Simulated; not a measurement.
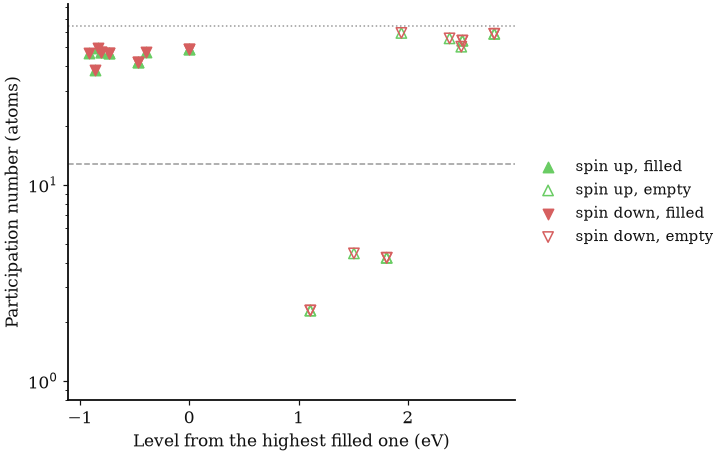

Levels near the gap of a 64-atom cell against the number of atoms over which each spreads (dotted: all atoms; dashed: a fifth of them). Host GaAs with Ti on a site of Ga.

The material is Ga31TiAs32 (defect cell), 64 atoms in the cell, cell charge +1 e.

Level of theory: DFT, r2SCAN, PAW, plane waves, one k point, (0.25, 0.25, 0.25), 500 eV cutoff.

Which of these levels are localised (under the dashed line)?

Answer. 10 of the 48 levels shown spread over less than a fifth of the cell; the most localised are 1.11 eV (spin up, empty, over about 2 atoms, mostly Ti), 1.11 eV (spin down, empty, over about 2 atoms, mostly Ti), 1.11 eV (spin up, empty, over about 2 atoms, mostly Ti), 1.11 eV (spin down, empty, over about 2 atoms, mostly Ti), 1.81 eV (spin up, empty, over about 4 atoms, mostly Ti) and 1.81 eV (spin down, empty, over about 4 atoms, mostly Ti).

What is the spin state?

Answer. The cell's moment is 0.0 μB.

How far apart are the highest filled and the lowest empty level?

Answer. The lowest empty level lies 1.11 eV above the highest filled one.

One k point in a finite cell, so levels carry errors of tenths of an eV.

Cost: the r2SCAN single point behind this (64 atoms in its input) took 15 s (wall time) on one NVIDIA H100 GPU, with 11 threads of AMD EPYC 7R13. Launch command: `dft run in.yaml --threads 11 --pin off --max-ram 161500MiB --runs-dir r --events-out ev --progress --plain --backend cuda --devices 0, --max-vram 75GiB`. The host was shared, and the program was a development build.
